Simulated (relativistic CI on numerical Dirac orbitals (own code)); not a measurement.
Relativistic CI calculation for Ir³⁺

System: Ir³⁺.
Method: Dirac-Coulomb-Breit CI, KLI orbitals optimised for each configuration, model QED (radiative potential, 1s self-energy scaled to tabulated hydrogen-like ionisation energies), valence Slater integrals scaled by 0.8, multiplet model of core-to-valence dipole absorption in a parametric crystal field (relativistic CI on numerical Dirac orbitals, in-house).

### The input
```
atom Ir  Z=77  charge=3  electrons=74
nucleus A=193  rms_radius_fm=5.4032
hamiltonian dirac-coulomb  breit=on  qed=on  c_scale=1
orbitals kli  potential=per-configuration
slater_scale 0.8
correlation none
mixing on
configurations
  [Xe] 4f14 5d6
  [Kr] 4d10 4f14 5s2 5p5 5d7
end
absorption O2,3 T=10 lorentz=1 gauss=0.3
crystal_field D3d 10Dq=34850 Dsigma=1200 Dtau=-380
```

The program writes its results to a structured record and prints no log; tables and figures of this report are taken from that record.

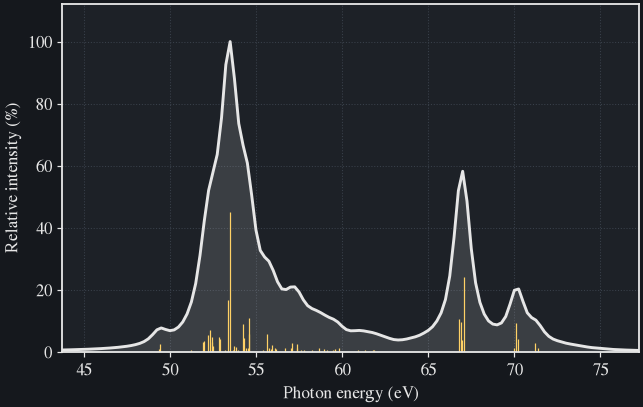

Figure 1. O₂,₃ X-ray absorption of Ir³⁺, [Xe] 4f¹⁴ 5d⁶, in a field of D3d symmetry with 10Dq = 34,850, Dσ = 1,200, Dτ = −380 cm⁻¹. Sticks are the strongest transitions, on a scale of their own. Multiplet model: relativistic Dirac–Coulomb–Breit theory, one configuration a step, Slater integrals scaled by 0.8, 10 K, Voigt broadening (Lorentzian 1 eV, Gaussian 0.3 eV full widths), computed with a radial Dirac CI code. The main maxima lie at 49.5 eV (8), 53.5 eV (100), 57.1 eV (21), 67.0 eV (58) and 70.1 eV (20), heights in % of the largest; the centroid is at 58.3 eV. The ground state has S = 0.18.

### Key numbers

| quantity | value |
| --- | --- |
| outcome | converged |
| hardware | 1 CPU thread, shared host |

### Remarks

Caveats: free-ion energies, so absolute edge positions are off by a few eV from solids; core and valence shell share one n, so the strongest features autoionise and are far broader and can lie several eV off in experiment.
